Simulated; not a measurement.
A series of calculations on C2H5NSi

## 1. Relaxation

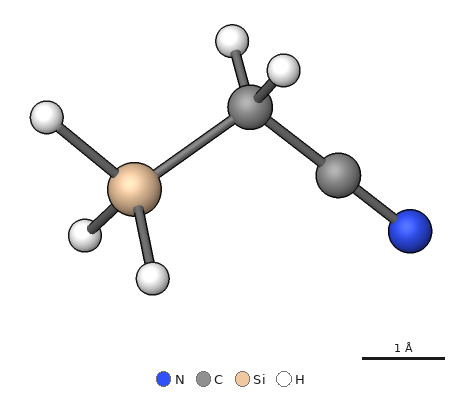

C2H5NSi, before the relaxation. The picture is a ball-and-stick view, seen from a free direction.

The run was meant to prepare an end point of a later path (hydrogen shift) calculation, from a guessed geometry; whether the relaxed structure still is that end point isn't judged here.

These are results of UKS PBE-D4/def2-SVP, not measurements.

Input file:
```yaml
crystal:
  periodic: [false, false, false]
  atoms:
    - { symbol: "N", position_ang: [2.7675, -0.4326, -0.1564] }
    - { symbol: C, position_ang: [1.6436, 0.0427, -0.2689] }
    - { symbol: C, position_ang: [0.2698, 0.611, -0.419] }
    - { symbol: Si, position_ang: [-0.9127, -0.4407, 0.3904] }
    - { symbol: H, position_ang: [0.07, 0.7274, -1.4856] }
    - { symbol: H, position_ang: [0.2814, 1.6264, 0.0382] }
    - { symbol: H, position_ang: [-2.2973, 0.175, 0.2247] }
    - { symbol: H, position_ang: [-0.997, -1.782, -0.2347] }
    - { symbol: H, position_ang: [-0.7368, -0.5734, 1.8942] }
magnetization:
  spin_polarized: true
basis:
  gaussian: { orbitals: def2-SVP }
hamiltonian:
  xc: pbe
  dispersion: d4
relax:
  f_tol: 0.02
  max_steps: 50
```

Launched with:
```bash
dft run input.yaml --threads 2 --pin off --max-ram 3072MiB --backend cpu --events-out ev --progress --plain --runs-dir out
```

Q: Predict the outcome.

A: The atom that moves furthest after the best rigid fit is Si4 (0.097 Å). By element the largest moves are Si 0.097 Å, C 0.068 Å, H 0.050 Å, N 0.041 Å. Near-neighbour distances that change, for instance: C3–Si4 1.778 → 1.922 Å, N1–C2 1.225 → 1.173 Å, C2–C3 1.494 → 1.453 Å, Si4–H7 1.524 → 1.503 Å. Among the angles between lasting bonds that change: C3–Si4–H9 115.2° → 109.4°, H7–Si4–H9 104.4° → 110.0°, H7–Si4–H8 105.5° → 110.0°. After 5 geometry steps the energy has fallen by 0.427 eV. The largest force component goes from 4.8 to 0.012 eV/Å.

The structure at the end:

```xyz
9

N     2.7292   -0.4203   -0.1488
C     1.6715    0.0676   -0.2838
C     0.3366    0.6248   -0.4201
Si   -1.0000   -0.4722    0.4188
H     0.0832    0.7385   -1.4958
H     0.3032    1.6390    0.0322
H    -2.3318    0.1944    0.2167
H    -1.0027   -1.8294   -0.2202
H    -0.7008   -0.5885    1.8841
```

After the run, drawn alike:

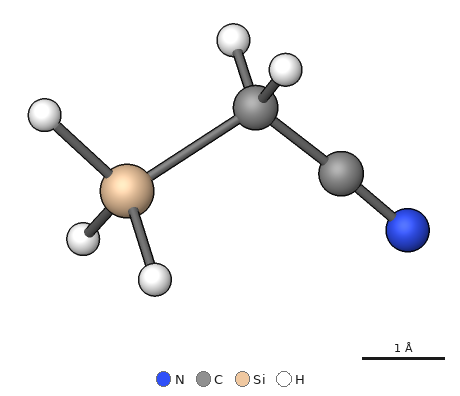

## 2. Relaxation

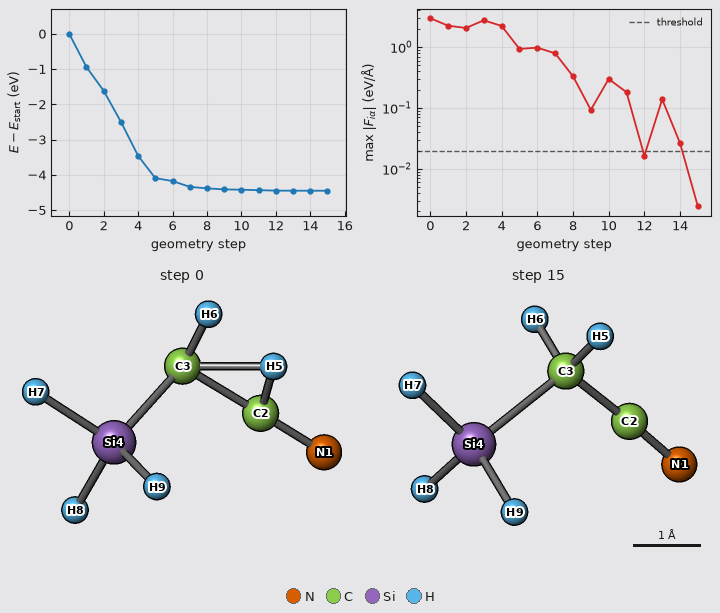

First and last geometry of a relaxation of C$_{2}$H$_{5}$NSi, with the history of the run. The picture is a ball-and-stick view, seen at a tilt.

The run was meant to prepare an end point of a later path (hydrogen shift) calculation, from a guessed geometry; whether the relaxed structure still is that end point isn't judged here.

Theory: UKS PBE-D4/def2-SVP. Set-up: collinear spin; force threshold 0.02 eV/Å; at most 50 steps.

Read the history and describe the run.

Answer. It converged. After 15 geometry steps the energy has fallen by 4.449 eV. The largest force component goes from 3 to 0.0024 eV/Å. The forces were under the threshold at step 12 (counted from 0), but the run went on from there. The largest move after the best rigid fit is that of H6, 1.18 Å. By element the largest moves are H 1.18 Å, C 0.48 Å, N 0.21 Å, Si 0.12 Å. Near-neighbour distances that change, for instance: C2–H5 1.090 → 2.108 Å, C3–H5 1.392 → 1.111 Å, C3–Si4 1.778 → 1.922 Å, N1–C2 1.225 → 1.173 Å. Bonds break, among them: C2–H5 (1.09 → 2.11 Å). Bond angles that change, for instance: C2–C3–H5 44.2° → 109.9°, H5–C3–H6 63.5° → 107.0°, Si4–C3–H5 119.5° → 108.7°.

## 3. Path

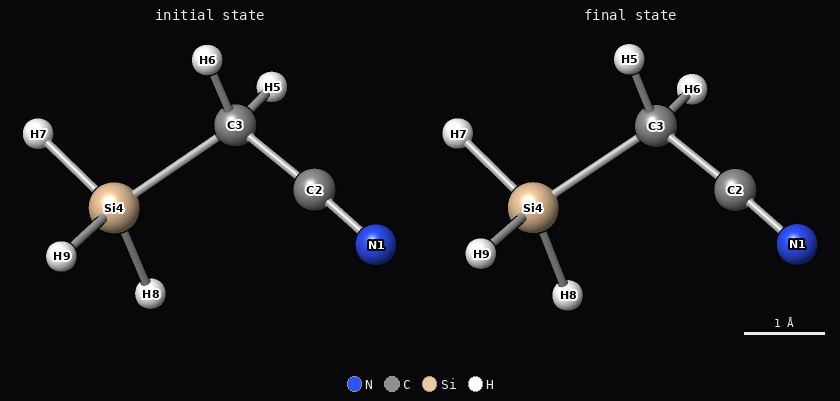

The two relaxed end points of a path for C2H5NSi. The picture is a ball-and-stick view, seen from a free direction.

The calculation used UKS PBE-D4/def2-SVP.

Set-up: 9 movable images; climbing image; force threshold 0.03 eV/Å; iteration limit 60.

Start:
```xyz
9

N     2.7292   -0.4205   -0.1483
C     1.6716    0.0675   -0.2835
C     0.3368    0.6248   -0.4200
Si   -1.0001   -0.4722    0.4186
H     0.0835    0.7385   -1.4958
H     0.3033    1.6390    0.0323
H    -2.3318    0.1945    0.2163
H    -1.0028   -1.8293   -0.2205
H    -0.7011   -0.5885    1.8839
```

End:
```xyz
9

N     2.7348   -0.4160   -0.1549
C     1.6744    0.0670   -0.2850
C     0.3381    0.6223   -0.4178
Si   -1.0021   -0.4725    0.4190
H     0.3038    1.6360    0.0355
H     0.0827    0.7383   -1.4928
H    -2.3320    0.1967    0.2127
H    -1.0050   -1.8302   -0.2190
H    -0.7062   -0.5877    1.8852
```

### What barrier does the band find between them, and by what path?

The two ends have the same energy, and the highest point, image 5, lies 3.63 eV above the start. No bond forms or breaks between the ends. Among the angles between lasting bonds that change up to the highest image: Si4–C3–H6 108.8° → 55.0°, Si4–C3–H5 108.8° → 144.0°. The band is converged. At the top, the vibrational analysis gives one imaginary mode (1212i cm⁻¹), as a transition state must have.

Energies of the converged images:

| image | path (Å) | E (eV) |
| --- | --- | --- |
| 0 | 0.00 | 0.000 |
| 1 | 0.51 | 0.076 |
| 2 | 1.01 | 0.446 |
| 3 | 1.52 | 1.389 |
| 4 | 2.02 | 2.801 |
| 5 | 2.53 | 3.634 |
| 6 | 3.02 | 2.799 |
| 7 | 3.51 | 1.311 |
| 8 | 4.00 | 0.408 |
| 9 | 4.49 | 0.065 |
| 10 | 4.99 | 0.000 |

The geometry at the top of the path:

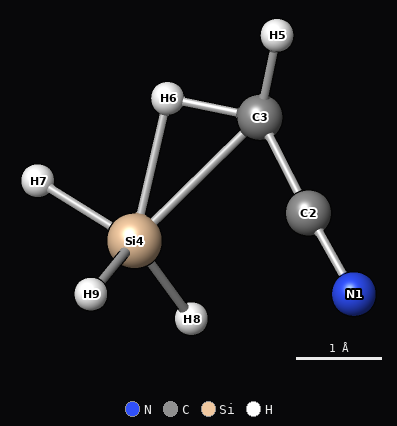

Cost: 5.5 min on 2 threads of AMD EPYC 9R45 96-Core Processor (Zen 5) (shared host), peak memory 0.17 GiB.
